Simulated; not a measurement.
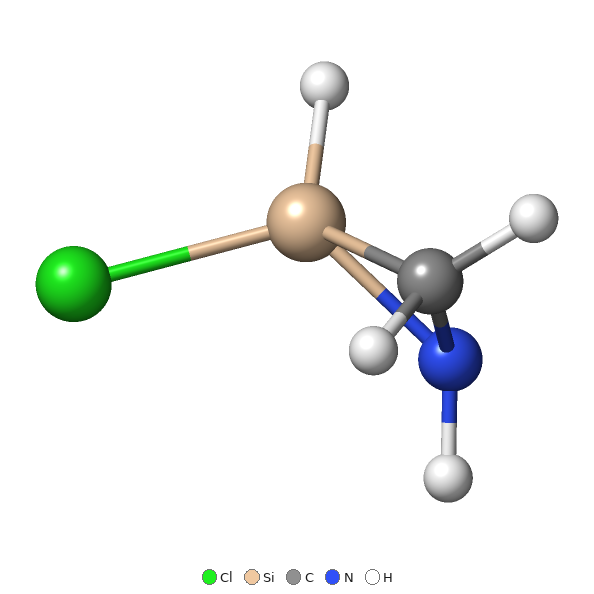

Simulated data, not a measurement (program: the program).

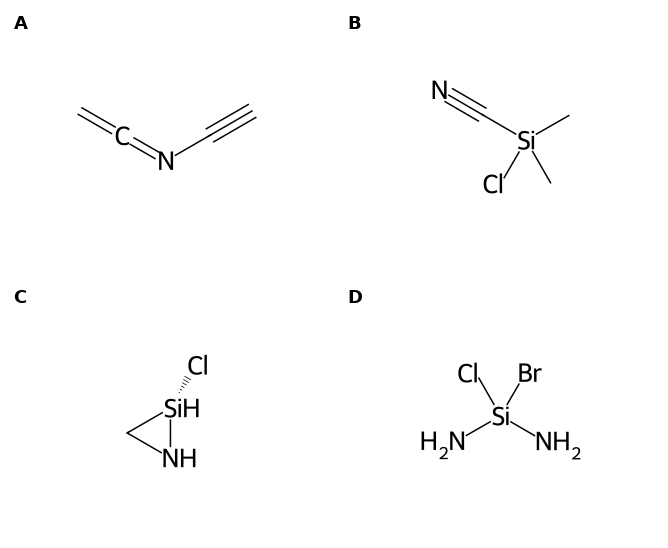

### The first picture shows one of the molecules drawn in the second. Which?

C, `Cl[Si@H]1CN1`.

Run times: 4 timed runs behind this (inputs of 8 to 12 atoms) needed 7.5 to 37 s of wall time each, on 2 to 4 threads of various Arm Neoverse and Intel Xeon processors. The hosts were shared with other jobs. The program was a development build.
